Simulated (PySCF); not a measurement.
```xyz
25

C     3.8193    1.4398    0.5540
C     2.3492    1.6711    0.8637
O     1.5986    0.6433    0.2536
C     0.2446    0.7948    0.2393
C    -0.5375   -0.2523   -0.0043
Si    0.3595   -1.8909   -0.2373
C    -2.0293   -0.0885   -0.1009
C    -2.5261   -0.5026   -1.4859
C    -2.7340   -0.8997    0.9866
H     3.9845    1.4845   -0.5191
H     4.4264    2.1971    1.0422
H     4.1174    0.4566    0.9077
H     2.1840    1.6587    1.9519
H     2.0256    2.6507    0.4811
H    -0.1240    1.8053    0.4102
H     1.1923   -2.1589    0.9370
H     1.1849   -1.8488   -1.4464
H    -0.6043   -2.9913   -0.3756
H    -2.2740    0.9717    0.0488
H    -3.6032   -0.3656   -1.5607
H    -2.2956   -1.5485   -1.6718
H    -2.0454    0.0976   -2.2554
H    -2.3809   -0.5988    1.9703
H    -2.5333   -1.9600    0.8579
H    -3.8097   -0.7411    0.9410
```

Geometry: GFN2-xTB.

All numbers below come from PBE0/pcSseg-1, SCF density, gas phase, non-relativistic in PySCF.

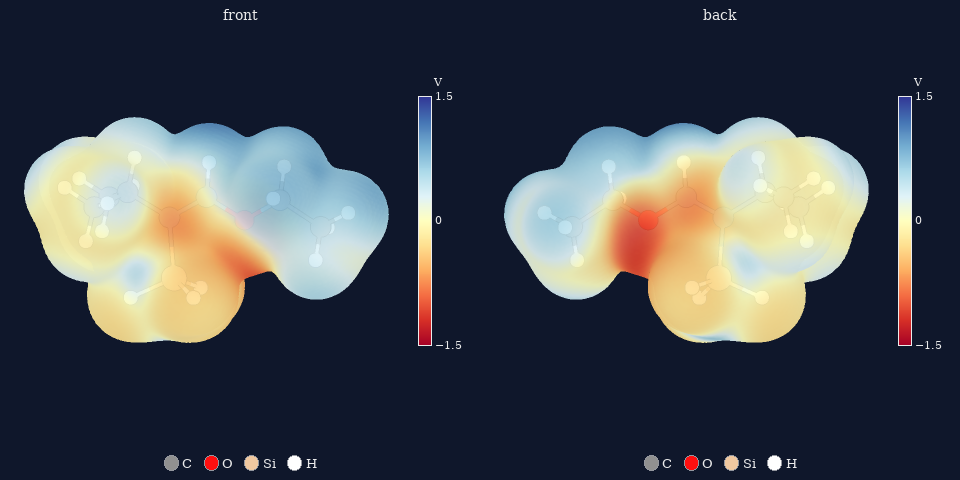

C7H16OSi. The electrostatic potential painted on the density surface at 0.002 e/bohr³, seen from the front and from behind; red is negative and blue positive.

Which sites attract a positive test charge, and which a negative one?

Answer. A positive charge is drawn to the negative regions and a negative charge to the positive ones. The most negative region (about −1.1 V) lies over O3, the most positive (about +1.0 V) over H15. O3 is a likely acceptor of a hydrogen bond.

What dipole moment does the calculation give?

Answer. Its dipole moment is 2.44 D.

Time and hardware: the PBE0/pcSseg-1 NMR shielding run behind this (25 atoms in its input) needed 2.2 min (wall time) on one thread of Arm Neoverse N1, with a peak memory of 1.1 GiB. The host was shared with other jobs.
